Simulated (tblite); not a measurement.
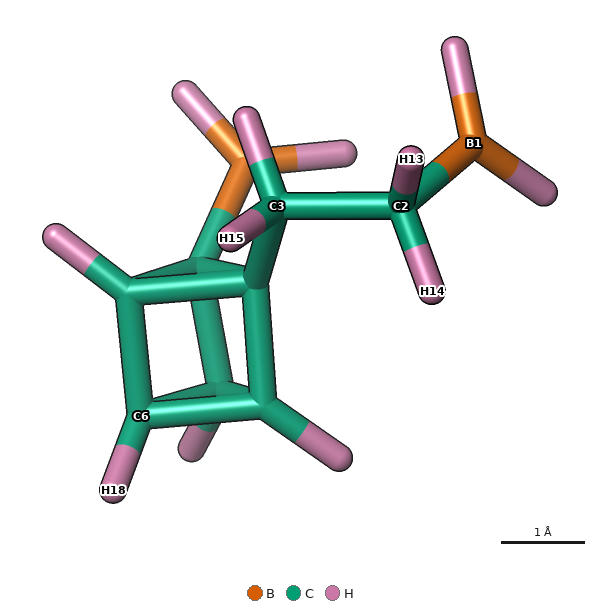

**Figure 1.** The input geometry (stick view, seen at a tilt; atoms are numbered from 1 in the order of the input). Bond lengths as drawn: B–C 1.58 to 1.59 Å, B–H 1.18 to 1.19 Å, C–C 1.49 to 1.55 Å and C–H 1.10 to 1.12 Å.

**Run report: C8H12B2, geometry relaxation**

System: C8H12B2.
Method: GFN2-xTB geometry optimisation, gas phase (tblite 0.8.0).

### Input file
```
{"job": {"xc": "GFN2-xTB", "basis": "xTB", "kind": "relax"}, "charge": 0, "multiplicity": 1}
B      2.563100     1.069700     0.235900
C      2.263600    -0.445900    -0.151900
C      0.986800    -0.981900     0.495900
C     -0.261000    -0.299700    -0.127300
C     -0.827100    -0.419900    -1.505300
C     -2.116000    -1.017100    -0.977500
C     -1.958600     0.496800    -1.049800
C     -1.461500     0.451500     0.390900
B     -0.957700     1.594100     1.363700
C     -1.480400    -1.059900     0.409100
H      2.614100     1.890500    -0.613000
H      2.665800     1.386900     1.370600
H      3.119000    -1.057700     0.229000
H      2.221100    -0.551300    -1.250200
H      0.928700    -2.067100     0.315800
H      0.996800    -0.811100     1.605100
H     -0.485600     0.062500    -2.452200
H     -2.364900    -1.838100    -1.683500
H     -2.937500     0.835000    -1.442800
H     -0.179200     2.403000     0.990300
H     -1.412100     1.685700     2.456900
H     -1.927700    -1.306500     1.389600
```

The first line tells a small driver script what to run in tblite; the rest is the geometry in Å.

Command:
```bash
OMP_NUM_THREADS=1 python <driver script> task.json out
```

### Output
```
step      E/eV     max force
  0    -692.99412    4.216
  1    -693.79489    1.988
  2    -694.31051    1.254
  3    -694.49293    1.035
  4    -694.63293    0.875
  5    -694.83782    1.311
  6    -695.00799    1.149
  7    -695.14687    0.822
  8    -695.23944    0.862
  9    -695.32900    0.737
 10    -695.39420    0.647
 11    -695.43760    0.517
 12    -695.47141    0.604
 13    -695.51502    0.673
 14    -695.56882    0.584
 15    -695.62219    0.680
 16    -695.66762    0.652
 17    -695.70912    0.450
 18    -695.74664    0.437
 19    -695.78456    0.446
 20    -695.82082    0.469
 21    -695.85356    0.430
 22    -695.87568    0.295
 23    -695.88861    0.300
 24    -695.89874    0.315
 25    -695.90935    0.340
 26    -695.92896    0.288
 27    -695.94003    0.275
 28    -695.95325    0.235
 29    -695.96315    0.233
 30    -695.97619    0.302
 31    -695.99196    0.376
 32    -696.00668    0.334
 33    -696.01938    0.256
 34    -696.02781    0.259
 35    -696.03733    0.249
 36    -696.04310    0.167
 37    -696.04796    0.140
 38    -696.05031    0.133
 39    -696.05199    0.097
 40    -696.05313    0.072
 41    -696.05386    0.061
 42    -696.05433    0.060
 43    -696.05482    0.060
 44    -696.05543    0.060
 45    -696.05618    0.058
 46    -696.05707    0.055
 47    -696.05808    0.070
 48    -696.05919    0.087
 49    -696.06040    0.094
 50    -696.06168    0.090
 51    -696.06304    0.110
 52    -696.06452    0.106
 53    -696.06623    0.094
 54    -696.06817    0.108
 55    -696.07015    0.115
 56    -696.07187    0.073
 57    -696.07307    0.060
 58    -696.07381    0.061
 59    -696.07450    0.062
 60    -696.07527    0.062
 61    -696.07602    0.053
 62    -696.07661    0.072
 63    -696.07715    0.052
 64    -696.07777    0.044
 65    -696.07889    0.052
 66    -696.07939    0.060
 67    -696.08024    0.061
 68    -696.08091    0.081
 69    -696.08161    0.067
 70    -696.08203    0.044
 71    -696.08228    0.039
 72    -696.08228    0.039
 73    -696.08237    0.035
 74    -696.08259    0.019
 75    -696.08264    0.019
 76    -696.08275    0.016
 77    -696.08280    0.015
 78    -696.08284    0.014
 79    -696.08288    0.013
 80    -696.08292    0.016
 81    -696.08296    0.016
 82    -696.08300    0.016
 83    -696.08305    0.016
 84    -696.08310    0.017
 85    -696.08313    0.016
 86    -696.08316    0.014
 87    -696.08319    0.012
 88    -696.08323    0.012
 89    -696.08325    0.011
 90    -696.08328    0.013
 91    -696.08330    0.013
 92    -696.08332    0.012
 93    -696.08335    0.011
 94    -696.08337    0.011
 95    -696.08338    0.013
 96    -696.08340    0.013
 97    -696.08342    0.010
 98    -696.08344    0.009
 99    -696.08345    0.008
100    -696.08346    0.008
101    -696.08347    0.008
102    -696.08348    0.006
103    -696.08349    0.006
104    -696.08349    0.005
105    -696.08350    0.006
106    -696.08351    0.006
107    -696.08352    0.008
108    -696.08353    0.008
109    -696.08354    0.008
110    -696.08355    0.009
111    -696.08356    0.008
112    -696.08357    0.007
113    -696.08358    0.007
114    -696.08359    0.007
115    -696.08359    0.007
116    -696.08360    0.005
117    -696.08361    0.004
118    -696.08361    0.005
119    -696.08361    0.005
120    -696.08361    0.004
```

### Trajectory as extended XYZ (Å, eV, eV/Å), 10 of the 12 frames kept, from step=0 to step=120
```
22
Properties=species:S:1:pos:R:3:forces:R:3 step=0 energy=-692.99412
B     2.5631    1.0697    0.2359   -0.2460   0.0560  -0.0150
C     2.2636   -0.4459   -0.1519    1.0520   0.4530   0.1330
C     0.9868   -0.9819    0.4959   -0.1290   1.1110  -0.1950
C    -0.2610   -0.2997   -0.1273    1.5080  -3.0980   2.4290
C    -0.8271   -0.4199   -1.5053   -0.0850   2.8630  -1.9420
C    -2.1160   -1.0171   -0.9775    1.3720  -1.9480  -1.8450
C    -1.9586    0.4968   -1.0498   -2.9110  -1.2670  -0.1200
C    -1.4615    0.4515    0.3909    1.5010   2.5600   0.6800
B    -0.9577    1.5941    1.3637   -0.9780  -0.2960  -0.0190
C    -1.4804   -1.0599    0.4091   -2.0740   1.1810   1.3320
H     2.6141    1.8905   -0.6130    0.1040  -0.1740   0.2680
H     2.6658    1.3869    1.3706    0.0200  -0.1290  -0.3130
H     3.1190   -1.0577    0.2290   -0.4940   0.2860  -0.3760
H     2.2211   -0.5513   -1.2502   -0.0750  -0.2970   0.4960
H     0.9287   -2.0671    0.3158   -0.1430   0.3070  -0.0030
H     0.9968   -0.8111    1.6051   -0.0710  -0.0640  -0.9210
H    -0.4856    0.0625   -2.4522    0.2940  -1.7630   0.5430
H    -2.3649   -1.8381   -1.6835   -1.0950   0.7390   1.0410
H    -2.9375    0.8350   -1.4428    1.4540   1.0160  -0.0690
H    -0.1792    2.4030    0.9903   -0.3520  -0.2160  -0.0630
H    -1.4121    1.6857    2.4569    0.3850  -0.1570  -0.1520
H    -1.9277   -1.3065    1.3896    0.9630  -1.1620  -0.8880
22
Properties=species:S:1:pos:R:3:forces:R:3 step=10 energy=-695.39420
B     2.5582    1.1133    0.2208    0.0200   0.1340  -0.0100
C     2.2925   -0.3829   -0.1702   -0.1540   0.1560  -0.0310
C     0.9969   -0.9050    0.4873    0.1760  -0.2480  -0.0710
C    -0.3120   -0.4044   -0.0424   -0.0620  -0.1470  -0.3290
C    -0.8525   -0.3773   -1.4928    0.3280   0.0410   0.3390
C    -2.1293   -1.0098   -1.0133    0.1440  -0.1270   0.1100
C    -2.0059    0.4828   -1.0607    0.1520   0.0830   0.3280
C    -1.5033    0.5057    0.4150    0.5930  -0.2170  -0.1420
B    -1.0954    1.6242    1.3771    0.2870   0.0340   0.0400
C    -1.6048   -1.0077    0.4242   -0.2370   0.1650   0.2240
H     2.6496    1.9474   -0.5930    0.0320   0.0200   0.0340
H     2.6667    1.3818    1.3576   -0.0130   0.0050  -0.0980
H     3.1067   -1.0088    0.2092   -0.0370   0.0370   0.0560
H     2.2362   -0.5860   -1.2416   -0.0380   0.1210  -0.0010
H     0.9838   -1.9894    0.2994   -0.0600  -0.0100   0.1110
H     1.0401   -0.7603    1.5682   -0.0410   0.0880   0.0170
H    -0.3018   -0.4123   -2.4114   -0.1290  -0.0830  -0.1990
H    -2.7429   -1.7415   -1.4798   -0.4280  -0.0290  -0.3480
H    -2.6059    1.2134   -1.5694    0.1380   0.0150  -0.1360
H    -0.3511    2.4546    0.9733   -0.4850   0.0020  -0.0370
H    -1.3313    1.6090    2.5235    0.0280  -0.1490   0.0440
H    -1.7049   -1.7271    1.2181   -0.2130   0.1090   0.0980
22
Properties=species:S:1:pos:R:3:forces:R:3 step=21 energy=-695.85356
B     2.5030    1.1879    0.2071    0.0540  -0.0970   0.0050
C     2.2345   -0.3133   -0.1892   -0.0100  -0.0690   0.0160
C     1.0448   -1.0147    0.4992   -0.0070   0.0190   0.1140
C    -0.2966   -0.6888   -0.0704    0.1460   0.3160   0.1610
C    -0.8351   -0.5645   -1.5079   -0.0860  -0.0650   0.0260
C    -2.1988   -0.9385   -0.9945   -0.1700   0.1690  -0.1140
C    -1.7908    0.5025   -1.0524    0.2820   0.0220  -0.1030
C    -1.2738    0.4316    0.3980    0.1500   0.2280   0.0380
B    -1.0847    1.5682    1.3926    0.1430  -0.0650   0.0990
C    -1.6514   -1.0513    0.4323    0.1840   0.1290  -0.0130
H     2.7222    2.0114   -0.5915   -0.0390  -0.0330  -0.0610
H     2.6415    1.4525    1.3358   -0.1420   0.0250   0.0810
H     3.1272   -0.8524    0.1630   -0.0300   0.0860  -0.1210
H     2.1723   -0.4832   -1.2648   -0.0520  -0.0160  -0.0010
H     1.1722   -2.1024    0.4496    0.0790  -0.0130  -0.0810
H     1.0312   -0.7306    1.5535    0.0070  -0.0700   0.0660
H    -0.3980   -0.7234   -2.4788    0.0520  -0.0270   0.1210
H    -3.0343   -1.3806   -1.4842   -0.2060  -0.3520  -0.1360
H    -2.1834    1.3315   -1.6054   -0.1180   0.0660  -0.0610
H    -0.8735    2.6565    0.9807   -0.1940  -0.2240   0.0620
H    -1.1377    1.3949    2.5572    0.1180  -0.0370  -0.1550
H    -1.9013   -1.6739    1.2692   -0.1600   0.0070   0.0550
22
Properties=species:S:1:pos:R:3:forces:R:3 step=43 energy=-696.05482
B     2.3969    1.1886    0.2115   -0.0190  -0.0010   0.0000
C     2.1721   -0.3085   -0.2035   -0.0100  -0.0200   0.0000
C     1.0569   -1.0734    0.5294   -0.0260  -0.0100   0.0060
C    -0.2815   -0.6940   -0.0102    0.0180   0.0250  -0.0200
C    -0.7730   -0.6365   -1.4708    0.0090   0.0040  -0.0120
C    -2.1807   -0.8776   -0.9942    0.0190  -0.0450   0.0090
C    -1.6639    0.5265   -1.1399   -0.0070   0.0280   0.0130
C    -1.1761    0.5299    0.3228    0.0430  -0.0170   0.0060
B    -1.0324    1.5597    1.4153   -0.0220  -0.0320   0.0020
C    -1.6669   -0.9330    0.4515    0.0130   0.0210   0.0080
H     2.7497    1.9687   -0.5840    0.0170   0.0100   0.0020
H     2.3096    1.5079    1.3318   -0.0590  -0.0020   0.0080
H     3.1232   -0.8060    0.0234    0.0150   0.0060   0.0200
H     2.0237   -0.4390   -1.2767    0.0140  -0.0010  -0.0160
H     1.1883   -2.1522    0.3855    0.0150  -0.0120  -0.0140
H     1.0915   -0.8706    1.6007   -0.0050   0.0160   0.0080
H    -0.2937   -0.9060   -2.3943   -0.0290  -0.0010   0.0070
H    -2.9990   -1.3799   -1.4762   -0.0170   0.0160   0.0120
H    -2.0079    1.3284   -1.7673   -0.0150   0.0060  -0.0130
H    -1.3179    2.6794    1.2283    0.0280   0.0060  -0.0260
H    -0.6816    1.2150    2.4785    0.0240   0.0090   0.0130
H    -2.0476   -1.4079    1.3374   -0.0080  -0.0070  -0.0130
22
Properties=species:S:1:pos:R:3:forces:R:3 step=54 energy=-696.06817
B     2.3315    1.1916    0.2172   -0.0340  -0.0080  -0.0210
C     2.1845   -0.3106   -0.2031   -0.0250  -0.0870   0.0420
C     1.0664   -1.0878    0.5093   -0.0600  -0.0450   0.0180
C    -0.2706   -0.7046   -0.0301    0.0060  -0.0060   0.0250
C    -0.7845   -0.6438   -1.4835   -0.0260   0.0120   0.0010
C    -2.1862   -0.8667   -0.9800   -0.0060  -0.0510   0.0130
C    -1.6536    0.5297   -1.1342   -0.0790   0.0150  -0.0070
C    -1.1441    0.5276    0.3218    0.0250   0.0170  -0.0030
B    -0.9819    1.5609    1.4102    0.0370  -0.0180  -0.0050
C    -1.6522   -0.9260    0.4566    0.0450  -0.0980  -0.0070
H     2.7944    1.9653   -0.5227    0.0360   0.0480  -0.0230
H     2.0469    1.5141    1.3025   -0.0050   0.0530   0.0070
H     3.1410   -0.7748    0.0673    0.0260   0.0010   0.0150
H     2.0865   -0.4647   -1.2801   -0.0030   0.0370   0.0180
H     1.1982   -2.1671    0.3710    0.0380  -0.0070  -0.0420
H     1.0874   -0.8823    1.5814    0.0110  -0.0120  -0.0090
H    -0.3308   -0.9145   -2.4206   -0.0130  -0.0020   0.0570
H    -3.0316   -1.3438   -1.4395    0.0060  -0.0220  -0.0190
H    -2.0187    1.3194   -1.7631    0.0250   0.1000  -0.0070
H    -1.2664    2.6782    1.2080    0.0180   0.0220  -0.0010
H    -0.6027    1.2363    2.4724   -0.0360  -0.0060  -0.0460
H    -2.0239   -1.4171    1.3386    0.0160   0.0560  -0.0060
22
Properties=species:S:1:pos:R:3:forces:R:3 step=65 energy=-696.07889
B     2.2831    1.2026    0.2191   -0.0010  -0.0120  -0.0350
C     2.1940   -0.3132   -0.1788   -0.0020   0.0190  -0.0010
C     1.0637   -1.1095    0.4901    0.0480  -0.0050   0.0030
C    -0.2692   -0.7109   -0.0453    0.0120  -0.0150   0.0120
C    -0.8045   -0.6392   -1.4899    0.0070  -0.0120   0.0250
C    -2.1987   -0.8691   -0.9699    0.0040   0.0160   0.0260
C    -1.6709    0.5318   -1.1236   -0.0140  -0.0210   0.0010
C    -1.1370    0.5209    0.3233   -0.0140  -0.0080   0.0060
B    -0.9335    1.5634    1.3956    0.0050   0.0280   0.0000
C    -1.6422   -0.9336    0.4602    0.0170   0.0010   0.0110
H     2.8357    1.9605   -0.4773    0.0250  -0.0020  -0.0240
H     1.8561    1.5660    1.2421   -0.0040   0.0290   0.0300
H     3.1516   -0.7568    0.1259   -0.0310   0.0220  -0.0100
H     2.1386   -0.4665   -1.2597    0.0130   0.0080   0.0200
H     1.2058   -2.1826    0.3163   -0.0090  -0.0040  -0.0180
H     1.0774   -0.9357    1.5676   -0.0160  -0.0290   0.0120
H    -0.3612   -0.9078   -2.4308    0.0060  -0.0080  -0.0050
H    -3.0393   -1.3601   -1.4256    0.0020   0.0290   0.0080
H    -2.0264    1.3419   -1.7342   -0.0070   0.0000  -0.0140
H    -1.1649    2.6909    1.1699    0.0180  -0.0350   0.0160
H    -0.5805    1.2403    2.4663   -0.0230  -0.0050  -0.0240
H    -1.9882   -1.4140    1.3578   -0.0370   0.0020  -0.0370
22
Properties=species:S:1:pos:R:3:forces:R:3 step=76 energy=-696.08275
B     2.2711    1.2168    0.2149    0.0000   0.0110  -0.0010
C     2.1897   -0.3028   -0.1659   -0.0020   0.0090  -0.0100
C     1.0647   -1.1202    0.4855    0.0120  -0.0050   0.0080
C    -0.2712   -0.7194   -0.0417   -0.0030  -0.0100   0.0060
C    -0.8070   -0.6479   -1.4861    0.0010  -0.0010   0.0060
C    -2.2024   -0.8665   -0.9646   -0.0020   0.0030  -0.0030
C    -1.6660    0.5296   -1.1224    0.0030   0.0000   0.0030
C    -1.1327    0.5178    0.3249   -0.0070  -0.0060   0.0040
B    -0.9196    1.5605    1.3951    0.0030   0.0010   0.0060
C    -1.6461   -0.9330    0.4645    0.0010   0.0030  -0.0030
H     2.8605    1.9511   -0.4781    0.0090   0.0000  -0.0070
H     1.8145    1.6101    1.2150   -0.0060   0.0010   0.0060
H     3.1500   -0.7336    0.1459   -0.0090   0.0050  -0.0030
H     2.1480   -0.4564   -1.2467    0.0100  -0.0040  -0.0120
H     1.2138   -2.1867    0.2797   -0.0040  -0.0090  -0.0050
H     1.0752   -0.9808    1.5678   -0.0020   0.0070   0.0100
H    -0.3661   -0.9214   -2.4269    0.0030  -0.0070   0.0030
H    -3.0493   -1.3467   -1.4188   -0.0030   0.0030   0.0010
H    -2.0179    1.3391   -1.7363    0.0010   0.0010  -0.0050
H    -1.1296    2.6902    1.1674    0.0060  -0.0020   0.0030
H    -0.5846    1.2318    2.4689   -0.0080  -0.0070  -0.0020
H    -2.0055   -1.4123    1.3571   -0.0030   0.0070  -0.0060
22
Properties=species:S:1:pos:R:3:forces:R:3 step=98 energy=-696.08344
B     2.2674    1.2232    0.2065   -0.0010  -0.0030  -0.0020
C     2.1841   -0.2975   -0.1700   -0.0030  -0.0060   0.0020
C     1.0651   -1.1185    0.4891   -0.0050  -0.0030  -0.0020
C    -0.2739   -0.7245   -0.0366    0.0020   0.0010   0.0020
C    -0.8043   -0.6537   -1.4830    0.0050   0.0050   0.0050
C    -2.2027   -0.8637   -0.9662    0.0010  -0.0050  -0.0030
C    -1.6584    0.5293   -1.1247    0.0020   0.0030   0.0020
C    -1.1326    0.5167    0.3254    0.0090  -0.0020   0.0020
B    -0.9174    1.5520    1.4023    0.0000   0.0000  -0.0020
C    -1.6517   -0.9314    0.4648   -0.0010   0.0000   0.0010
H     2.8708    1.9498   -0.4830    0.0010   0.0010  -0.0020
H     1.8018    1.6229    1.2004   -0.0050  -0.0010  -0.0030
H     3.1467   -0.7250    0.1389    0.0020   0.0030   0.0020
H     2.1411   -0.4555   -1.2505   -0.0020   0.0050   0.0000
H     1.2180   -2.1850    0.2850    0.0000  -0.0010   0.0020
H     1.0793   -0.9754    1.5712   -0.0030   0.0040  -0.0050
H    -0.3618   -0.9339   -2.4214    0.0000   0.0030   0.0090
H    -3.0508   -1.3398   -1.4222   -0.0050  -0.0010  -0.0030
H    -2.0028    1.3393   -1.7424   -0.0020   0.0000  -0.0010
H    -1.1061    2.6863    1.1806   -0.0010   0.0020  -0.0010
H    -0.6035    1.2098    2.4784    0.0030  -0.0030  -0.0020
H    -2.0187   -1.4061    1.3565    0.0020  -0.0010  -0.0020
22
Properties=species:S:1:pos:R:3:forces:R:3 step=109 energy=-696.08354
B     2.2637    1.2234    0.2034   -0.0030  -0.0010  -0.0040
C     2.1822   -0.2983   -0.1697    0.0020   0.0040  -0.0020
C     1.0644   -1.1191    0.4914    0.0080   0.0020   0.0010
C    -0.2738   -0.7255   -0.0355    0.0010  -0.0030   0.0040
C    -0.8021   -0.6529   -1.4821    0.0020   0.0020   0.0050
C    -2.2013   -0.8626   -0.9672    0.0020  -0.0030  -0.0050
C    -1.6560    0.5303   -1.1241    0.0000  -0.0020   0.0020
C    -1.1317    0.5160    0.3264    0.0020   0.0010   0.0010
B    -0.9150    1.5503    1.4038    0.0000   0.0010   0.0050
C    -1.6521   -0.9319    0.4646    0.0010   0.0040  -0.0030
H     2.8715    1.9472   -0.4858   -0.0020  -0.0010   0.0060
H     1.7893    1.6262    1.1921    0.0020   0.0010  -0.0070
H     3.1466   -0.7240    0.1360   -0.0040  -0.0020   0.0010
H     2.1362   -0.4554   -1.2503    0.0020  -0.0030   0.0010
H     1.2184   -2.1861    0.2904   -0.0030   0.0000   0.0010
H     1.0780   -0.9725    1.5730    0.0000   0.0000   0.0000
H    -0.3566   -0.9324   -2.4192   -0.0060   0.0010   0.0010
H    -3.0496   -1.3369   -1.4249   -0.0030  -0.0040  -0.0020
H    -1.9998    1.3406   -1.7417    0.0000   0.0010   0.0010
H    -1.1024    2.6853    1.1839    0.0000  -0.0030   0.0000
H    -0.6012    1.2050    2.4790    0.0020   0.0030   0.0000
H    -2.0191   -1.4073    1.3560   -0.0020   0.0010  -0.0060
22
Properties=species:S:1:pos:R:3:forces:R:3 step=120 energy=-696.08361
B     2.2596    1.2235    0.1985    0.0000   0.0000  -0.0010
C     2.1813   -0.2994   -0.1705    0.0010   0.0010   0.0010
C     1.0646   -1.1193    0.4935    0.0000   0.0010   0.0000
C    -0.2737   -0.7263   -0.0335    0.0000   0.0010   0.0000
C    -0.7998   -0.6512   -1.4809   -0.0010  -0.0010   0.0000
C    -2.1997   -0.8618   -0.9688   -0.0020   0.0010   0.0000
C    -1.6542    0.5315   -1.1226    0.0000  -0.0010   0.0000
C    -1.1318    0.5150    0.3288   -0.0020   0.0010  -0.0010
B    -0.9133    1.5488    1.4065   -0.0010  -0.0010  -0.0010
C    -1.6530   -0.9327    0.4639    0.0000  -0.0010  -0.0020
H     2.8723    1.9464   -0.4869    0.0000  -0.0030  -0.0020
H     1.7772    1.6296    1.1818    0.0010   0.0000  -0.0030
H     3.1459   -0.7239    0.1358    0.0000   0.0000   0.0010
H     2.1349   -0.4595   -1.2507    0.0030   0.0000   0.0010
H     1.2180   -2.1868    0.2952    0.0010   0.0000  -0.0010
H     1.0794   -0.9700    1.5747   -0.0010  -0.0010   0.0010
H    -0.3543   -0.9295   -2.4183    0.0000   0.0010   0.0020
H    -3.0470   -1.3361   -1.4285    0.0000   0.0010   0.0000
H    -1.9967    1.3426   -1.7399    0.0010  -0.0010   0.0040
H    -1.1009    2.6837    1.1866   -0.0010   0.0000   0.0000
H    -0.5962    1.2041    2.4809   -0.0020   0.0000   0.0010
H    -2.0228   -1.4095    1.3534    0.0020   0.0010  -0.0020
```

### Key numbers

| quantity | value |
| --- | --- |
| outcome | converged |
| total energy | −696.0836 eV |
| hardware | 1 CPU thread, shared host |
| wall time | 1.4 s |
| peak memory | 1.2 GiB |

Hardware: one thread of AMD EPYC 7B13. The machine was shared with other jobs.
